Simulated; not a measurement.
# Run report: Si₈O₁₇, nudged elastic band (part 2 of 3)

Continued. System: Si₈O₁₇ (slab, 25 atoms in the cell). Method: DFT PBEsol, scalar-relativistic, plane waves, PAW, PAW set soft_1, spin-polarised; cutoff 420 eV, 2×2×1 k-mesh, Gaussian smearing of 0.02 eV, collinear spins. The structure derives from an entry of the Crystallography Open Database. One setting was made poor on purpose. The input holds or restrains some coordinates. It belongs to a series of runs on one base structure; here: band between the two ends.

The program's output, continued
```
NEB image 1
preconditioner: auto → Resta (q_TF=auto, 2.172 Å⁻¹)  ε∞=2.1  [insulator: Δε(μ)=0.115 eV  Ē_g=18.067 eV  σ=0.020 eV  W_gap=1.00  n_scr=84 (ndim 8)  ℏωp=18.6 eV  f_vac=0.527  D(μ)=0.00/eV (n_scr^D=0)  ε∞_Penn≈2.1  vacuum switching on, ρ_ref=2.4e-2 e/Å³]
spin=Collinear: Resta preconditioning applied to the charge; magnetization (m = ρ↑ − ρ↓) channel mixes plain (no charge-response kernel on spin).
Mixer restart at iter 6: flushing history
spin-set hold released at iteration 6 (site moments contracting): the magnetisation degrees of freedom join the quasi-Newton model from the next iteration; the mixer history was flushed
  greatest PAW one-centre occupation: 0.900 electrons in one spin orbital (limit 2), on the O atom at site 24 (counted from 0), in its partial waves of l = 0
NEB image 2
preconditioner: auto → Resta (q_TF=auto, 2.172 Å⁻¹)  ε∞=2.1  [insulator: Δε(μ)=0.115 eV  Ē_g=18.070 eV  σ=0.020 eV  W_gap=1.00  n_scr=84 (ndim 8)  ℏωp=18.6 eV  f_vac=0.527  D(μ)=0.00/eV (n_scr^D=0)  ε∞_Penn≈2.1  vacuum switching on, ρ_ref=2.4e-2 e/Å³]
spin=Collinear: Resta preconditioning applied to the charge; magnetization (m = ρ↑ − ρ↓) channel mixes plain (no charge-response kernel on spin).
Mixer restart at iter 6: flushing history
spin-set hold released at iteration 6 (site moments contracting): the magnetisation degrees of freedom join the quasi-Newton model from the next iteration; the mixer history was flushed
the starting moments were not kept: 1 of 3 ended reversed and 2 kept their direction, counting a site from 0.1 of the cell's largest site moment. The largest reversed, site 8 (counted from 0, in the order of the report's site_moments_mub), started with +0.18 μB and closes at -4.4e-1 μB in its sphere.
NEB iter   1: max|band force component| = 1.927e2 eV/Å  barrier→ = 28.3800 eV  barrier← = 28.3800 eV  Δτ_max = 0.2000 Å  (111 SCF iters)
  M     (μB):  +1.0000  +1.0000  +1.0000  +1.0000
  M_abs (μB):   1.0573   2.2064   2.2065   1.0573
NEB image 1
Initial density: handed on by an earlier stage of this run
Starting moments: Σ|m| = 0.63 μB on 3 of 25 sites; this step starts from the density that it was given
Initial wavefunctions: those handed on with the density
preconditioner: auto → Resta (q_TF=auto, 2.172 Å⁻¹)  ε∞=2.4  [insulator: Δε(μ)=0.152 eV  Ē_g=15.753 eV  σ=0.020 eV  W_gap=1.00  n_scr=84 (ndim 8)  ℏωp=18.7 eV  f_vac=0.541  D(μ)=0.00/eV (n_scr^D=0)  ε∞_Penn≈2.4  vacuum switching on, ρ_ref=1.8e-2 e/Å³]
spin=Collinear: Resta preconditioning applied to the charge; magnetization (m = ρ↑ − ρ↓) channel mixes plain (no charge-response kernel on spin).
preconditioner: auto → LDOS  [metal: Δε(μ)=0.003 eV  Ē_g=15.699 eV  σ=0.020 eV  W_gap=0.07  n_scr=84 (ndim 8)  ℏωp=18.7 eV  f_vac=0.541  D(μ)=16.60/eV (n_scr^D=108)]
spin=Collinear: LDOS preconditioning applied to the charge; magnetization (m = ρ↑ − ρ↓) channel mixes plain (no charge-response kernel on spin).
the starting moments were not kept: 1 of 3 ended reversed and 2 kept their direction, counting a site from 0.1 of the cell's largest site moment. The largest reversed, site 8 (counted from 0, in the order of the report's site_moments_mub), started with +0.18 μB and closes at -4.8e-1 μB in its sphere.
  greatest PAW one-centre occupation: 0.890 electrons in one spin orbital (limit 2), on the O atom at site 24 (counted from 0), in its partial waves of l = 0
NEB image 2
preconditioner: auto → Resta (q_TF=auto, 2.172 Å⁻¹)  ε∞=2.4  [insulator: Δε(μ)=0.152 eV  Ē_g=15.754 eV  σ=0.020 eV  W_gap=1.00  n_scr=84 (ndim 8)  ℏωp=18.7 eV  f_vac=0.541  D(μ)=0.00/eV (n_scr^D=0)  ε∞_Penn≈2.4  vacuum switching on, ρ_ref=1.8e-2 e/Å³]
spin=Collinear: Resta preconditioning applied to the charge; magnetization (m = ρ↑ − ρ↓) channel mixes plain (no charge-response kernel on spin).
preconditioner: auto → LDOS  [metal: Δε(μ)=0.004 eV  Ē_g=15.698 eV  σ=0.020 eV  W_gap=0.11  n_scr=84 (ndim 8)  ℏωp=18.7 eV  f_vac=0.541  D(μ)=16.70/eV (n_scr^D=108)]
spin=Collinear: LDOS preconditioning applied to the charge; magnetization (m = ρ↑ − ρ↓) channel mixes plain (no charge-response kernel on spin).
the starting moments were not kept: 1 of 3 ended reversed and 2 kept their direction, counting a site from 0.1 of the cell's largest site moment. The largest reversed, site 8 (counted from 0, in the order of the report's site_moments_mub), started with +0.18 μB and closes at -4.8e-1 μB in its sphere.
NEB iter   2: max|band force component| = 3.044e0 eV/Å  barrier→ = 2.2376 eV  barrier← = 2.2376 eV  Δτ_max = 0.1017 Å  (68 SCF iters)
[... from here on the SCF iterations and repeated set-up lines of each step are left out, up to the last step ...]
NEB image 1
NEB image 2
NEB iter   3: max|band force component| = 2.321e0 eV/Å  barrier→ = 1.9404 eV  barrier← = 1.9404 eV  Δτ_max = 0.1828 Å  (33 SCF iters)
NEB image 1
NEB image 2
NEB iter   4: max|band force component| = 1.114e0 eV/Å  barrier→ = 1.5264 eV  barrier← = 1.5264 eV  Δτ_max = 0.1714 Å  (61 SCF iters)
NEB image 1
NEB image 2
NEB iter   5: max|band force component| = 1.774e0 eV/Å  barrier→ = 1.3252 eV  barrier← = 1.3252 eV  Δτ_max = 0.0842 Å  (42 SCF iters)
NEB image 1
NEB image 2
NEB iter   6: max|band force component| = 9.455e-1 eV/Å  barrier→ = 1.2121 eV  barrier← = 1.2121 eV  Δτ_max = 0.0846 Å  (44 SCF iters)
NEB image 1
NEB image 2
NEB iter   7: max|band force component| = 6.296e-1 eV/Å  barrier→ = 1.1269 eV  barrier← = 1.1269 eV  Δτ_max = 0.1138 Å  (28 SCF iters)
NEB image 1
NEB image 2
NEB iter   8: max|band force component| = 3.540e-1 eV/Å  barrier→ = 1.0361 eV  barrier← = 1.0361 eV  Δτ_max = 0.0721 Å  (36 SCF iters)
NEB image 1
NEB image 2
NEB iter   9: max|band force component| = 2.087e-1 eV/Å  barrier→ = 1.0035 eV  barrier← = 1.0035 eV  Δτ_max = 0.0409 Å  (36 SCF iters)
NEB image 1
NEB image 2
NEB iter  10: max|band force component| = 1.518e-1 eV/Å  barrier→ = 0.9978 eV  barrier← = 0.9978 eV  Δτ_max = 0.1047 Å  (29 SCF iters)
NEB image 1
NEB image 2
NEB iter  11: max|band force component| = 1.321e0 eV/Å  barrier→ = 1.0373 eV  barrier← = 1.0373 eV  Δτ_max = 0.0363 Å  (40 SCF iters)
NEB image 1
NEB image 2
NEB iter  12: max|band force component| = 1.935e-1 eV/Å  barrier→ = 1.0039 eV  barrier← = 1.0039 eV  Δτ_max = 0.0228 Å  (38 SCF iters)
NEB image 1
NEB image 2
NEB iter  13: max|band force component| = 2.017e-1 eV/Å  barrier→ = 0.9989 eV  barrier← = 0.9989 eV  Δτ_max = 0.0115 Å  (37 SCF iters)
NEB image 1
NEB image 2
NEB iter  14: max|band force component| = 6.779e-2 eV/Å  barrier→ = 1.0005 eV  barrier← = 1.0005 eV  Δτ_max = 0.0120 Å  (32 SCF iters)
  M     (μB):  +1.0000  +1.1996  +1.5000  +1.0000
  M_abs (μB):   1.0573   1.9980   2.0014   1.0573
NEB image 1
preconditioner: auto → LDOS  [metal: Δε(μ)=0.001 eV  Ē_g=15.346 eV  σ=0.020 eV  W_gap=0.04  n_scr=84 (ndim 8)  ℏωp=18.7 eV  f_vac=0.527  D(μ)=14.83/eV (n_scr^D=98)]
spin=Collinear: LDOS preconditioning applied to the charge; magnetization (m = ρ↑ − ρ↓) channel mixes plain (no charge-response kernel on spin).
the starting moments were not kept: 1 of 3 ended reversed and 2 kept their direction, counting a site from 0.1 of the cell's largest site moment. The largest reversed, site 8 (counted from 0, in the order of the report's site_moments_mub), started with +0.18 μB and closes at -1.3e-1 μB in its sphere.
NEB image 2
preconditioner: auto → LDOS  [metal: Δε(μ)=0.002 eV  Ē_g=15.347 eV  σ=0.020 eV  W_gap=0.04  n_scr=84 (ndim 8)  ℏωp=18.7 eV  f_vac=0.527  D(μ)=14.84/eV (n_scr^D=98)]
spin=Collinear: LDOS preconditioning applied to the charge; magnetization (m = ρ↑ − ρ↓) channel mixes plain (no charge-response kernel on spin).
the starting moments were not kept: 1 of 3 ended reversed and 2 kept their direction, counting a site from 0.1 of the cell's largest site moment. The largest reversed, site 8 (counted from 0, in the order of the report's site_moments_mub), started with +0.18 μB and closes at -1.3e-1 μB in its sphere.
NEB image 2
NSCF: frozen V_eff on 4 k-points
NEB image 1
NSCF: frozen V_eff on 4 k-points
the band table was solved once a step of the walk had ended and its energy, with any forces and stress, was formed, with the checks that follow a solve (4839 applications of the Hamiltonian). They found nothing against the state; the energy, forces and stress were not computed again (output.eigenvalues in the input reference)
NEB iter  15: max|band force component| = 4.546e-2 eV/Å  barrier→ = 1.0016 eV  barrier← = 1.0016 eV  Δτ_max = 0.0000 Å  (29 SCF iters)
  M     (μB):  +1.0000  +1.2073  +1.5000  +1.0000
  M_abs (μB):   1.0573   1.9864   1.9901   1.0573
```

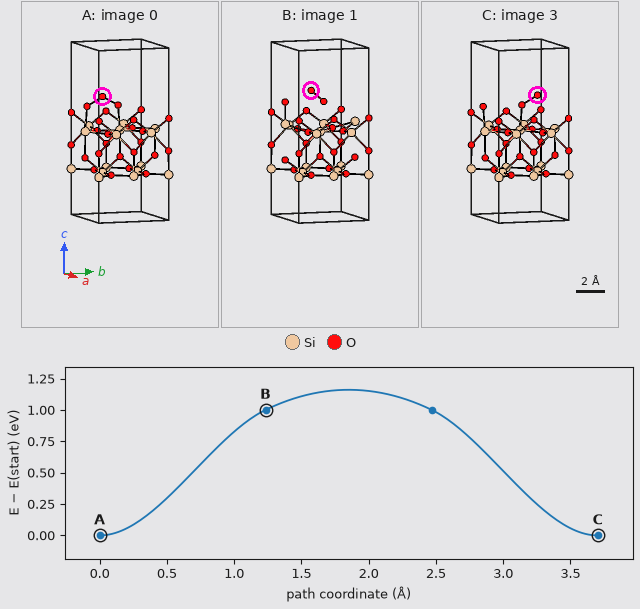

Fig. 1: Images of the last band (counted from 0; ball-and-stick, simulation cell, with the vacuum cut short, seen slightly off an axis), with the moving atom and its periodic copies ringed, above the energy along the path; the line is a cubic interpolation that uses the forces. The highest image is number 1, 1.002 eV above the start and 1.002 eV above the end; start and end have the same energy. The path is 3.70 Å long, and O25 moves most (2.67 Å). The band converged in 15 iterations. The end points carry forces over 0.1 eV/Å, so they aren't fully relaxed minima and the barriers are approximate.

```
Magnetization: 1.2073 μB (67.6037 up, 66.3963 down)
Absolute magnetization: 1.9864 μB (∫|ρ↑−ρ↓|, with the PAW one-centre terms)
Spin contamination: 0.3139 ħ² per cell (⟨S²⟩ above its minimum at these occupations)
Per-site moments (μB) at R_I (Å): [(0.0005361829401095649, 0.7157216437120429), (-0.005275713821149311, 0.6758946955286703), (0.000818219787041885, 0.7157216437120429), (-0.006203301492322821, 0.722066510266337), (-0.017269041552595864, 0.6758946955286703), (-0.006190809388118892, 0.7220665102663367), (0.0008117623487503615, 0.6623474796703087), (7.603435610043536e-5, 0.6841840487792995), (-0.12571499938410605, 0.6623474796703087), (0.003099054078255014, 0.7166086581948766), (-0.01788019506151372, 0.6841840487792995), (0.0008345427265692681, 0.7164060160194741), (0.00014825132354493942, 0.7169843546207975), (-0.005547772189356507, 0.6768977700443233), (-0.0002879404239102015, 0.7169843546207975), (-0.0063625192313272695, 0.722066510266337), (0.0020675808220580994, 0.71494332913775), (-0.006331701831419641, 0.7220665102663367), (0.0037230967099217754, 0.7160194328872884), (2.7327607585764647e-5, 0.6845123326005003), (0.36192229330811987, 0.4953866491761162), (-0.0028696927042471663, 0.7165962145284515), (0.007715432393264605, 0.6854408036758568), (0.01289674325784363, 0.7160194328872884), (0.4839625477920415, 0.4953866491761162)]
Free energy (F): -14512.353550 eV
Harris-Foulkes:  -14512.353550 eV  (|F-HF|=6.33e-8)
Internal energy: -14512.350532 eV  (E = F + TS)
E sigma→0 (E₀):  -14512.352041 eV
Entropy (-TS):   -0.003019 eV (-0.121 meV/atom)
Fermi energy:    0.593811 eV
--- Per-component energies (eV) ---
  E_band       = -1148.469081
  E_kinetic    = 3262.796766
  E_local      = -59215.173594  (includes V_loc(G=0)·N_el)
  E_nonlocal   = 1063.107453
  E_hartree    = 28219.108484
  E_xc         = -1659.390128
  E_vxc        = -1939.447345  (∫ρ·V_xc dr)
  E_paw        = -6656.864439  (= ΣΔE_a)
  E_vpaw       = -757.986313  (= ΣTr[D̂ρ^β])
  E_aug_tail   = 0.013458  (compensation charges beyond the density's cutoff)
  E_ewald      = 20473.199088
  E_core_change = 0.852380  (= ΣΔE_core)
  E_smearing   = -0.003019  (= −TS)
  E_closure    = -0.000000  (closes the sum)
  Σ components = -14512.353550   (vs F -14512.353550, Δ=0.00e0)
--- Forces (eV/Å), atoms counted from 1 ---
  atom   1  Si     0.00481265     0.01178805     6.99544403
  atom   2  Si     0.00064118     1.39374949    -0.56296229
  atom   3  O      0.00077878     0.01101071    -0.00302848
  atom   4  O     -1.10630393     0.08596740    -3.09727680
  atom   5  O     -0.00101898     0.00286614    -0.01956555
  atom   6  O      1.10531958     0.06493800    -3.09611158
  atom   7  Si     0.00319078     0.03426330     0.01133644
  atom   8  Si    -0.00029839     0.01583130     0.00552367
  atom   9  O     -0.00077228     0.01604096     0.00678676
  atom  10  O     -0.00107057     0.01968133    -0.00043969
  atom  11  O     -0.00002861     0.01819853     0.00146819
  atom  12  O      0.00156906     0.01943792     0.00332297
  atom  13  Si    -0.00186901    -0.00428248     6.50908918
  atom  14  Si     0.00023325    -1.32314216    -0.55218073
[...]
  atom  15  O      0.00093248     0.00356270    -0.00262735
  atom  16  O     -1.11691804    -0.05062298    -3.08278721
  atom  17  O     -0.00023319    -0.00022518    -0.02234712
  atom  18  O      1.11627853    -0.03041949    -3.08233478
  atom  19  Si     0.00039499     0.02739651     0.04541309
  atom  20  Si     0.00113652     0.01895203     0.00302741
  atom  21  O     -0.00349604     0.25508195    -0.00748527
  atom  22  O      0.00355251     0.02410549    -0.02627538
  atom  23  O     -0.00034688     0.02291811    -0.00063988
  atom  24  O     -0.00759835     0.02060552    -0.02414801
  atom  25  O      0.00110762    -0.65768733    -0.00116914
  max |Σ_I F_I| component: 3.25e-5 eV/Å
--- Band table (eV; the first three rows and the last of 8) ---
  k-point 0 ↑: bands = ["-26.6850", "-23.5236", "-21.9986", "-21.3733", "-21.3350", "-20.6060", "-20.4769", "-20.1452", "-19.3291", "-18.7294", "-18.5548", "-18.2804", "-17.6645", "-17.3587", "-16.5872", "-15.7348", "-14.1489", "-11.5942", "-11.5706", "-11.2706", "-9.6642", "-9.3721", "-9.1714", "-8.6721", "-8.0994", "-8.0716", "-7.8988", "-7.3845", "-7.2219", "-7.1479", "-6.9810", "-6.9187", "-6.8080", "-6.6365", "-6.2729", "-6.2561", "-6.1704", "-5.6237", "-5.2946", "-5.2617", "-5.0190", "-5.0085", "-4.7322", "-4.6082", "-4.1800", "-4.0295", "-3.8911", "-3.7361", "-3.5199", "-3.4952", "-2.9546", "-2.6633", "-2.6170", "-2.0456", "-1.8278", "-1.7860", "-1.6635", "-1.6464", "-1.4792", "-1.2040", "-0.9529", "-0.5152", "-0.4548", "-0.3466", "0.0731", "0.2644", "0.5021", "0.5672", "0.7566", "1.2523", "1.8038", "2.6314", "4.5245", "5.6331", "5.6833", "6.3684", "6.5725", "7.1045", "7.3699", "7.5511", "7.7094", "7.9157", "8.3607", "8.3859", "8.5036", "8.7014", "9.0717", "9.2107", "9.3298", "9.4954", "9.6349", "10.0759", "10.1072"]
  k-point 1 ↑: bands = ["-26.6832", "-22.8907", "-22.8756", "-21.0921", "-20.9395", "-20.9373", "-20.4343", "-20.0661", "-20.0509", "-18.4985", "-18.3888", "-18.1855", "-18.1034", "-16.9865", "-16.9661", "-15.8314", "-13.9867", "-11.5252", "-11.0992", "-9.8222", "-9.5000", "-9.1133", "-8.5868", "-8.0794", "-8.0347", "-8.0071", "-7.8367", "-7.7300", "-7.2549", "-7.2522", "-7.2493", "-7.1304", "-7.0718", "-6.7462", "-6.5577", "-6.5330", "-5.8881", "-5.8680", "-5.6472", "-5.3706", "-5.3125", "-5.0076", "-4.9528", "-4.8924", "-4.5510", "-4.2534", "-4.1024", "-4.0119", "-3.8082", "-3.7515", "-3.4638", "-3.0874", "-2.6866", "-2.6438", "-2.5247", "-2.3978", "-1.3809", "-1.2857", "-1.1556", "-1.1408", "-1.0783", "-1.0473", "-0.2800", "-0.2118", "-0.0273", "0.3064", "0.3952", "0.5958", "1.3552", "1.3862", "1.4235", "5.5673", "5.7718", "5.9560", "6.4336", "6.8975", "7.1163", "7.1430", "7.2805", "7.7654", "8.0114", "8.1239", "8.2531", "8.3889", "8.5650", "8.7092", "8.8810", "9.7033", "9.7845", "10.0002", "10.1605", "10.2621", "10.3306"]
```

Time and hardware: the PBEsol path search behind this (25 atoms in its input) took 9.3 min of wall time on 2 threads of Arm Neoverse V2, with a peak memory of 1.8 GiB. Command: `dft run input.yaml --threads 2 --pin off --max-ram 5120MiB --backend cpu --events-out ev --progress --plain --runs-dir out`. The host was shared, so the time is rough. The program was a development build.
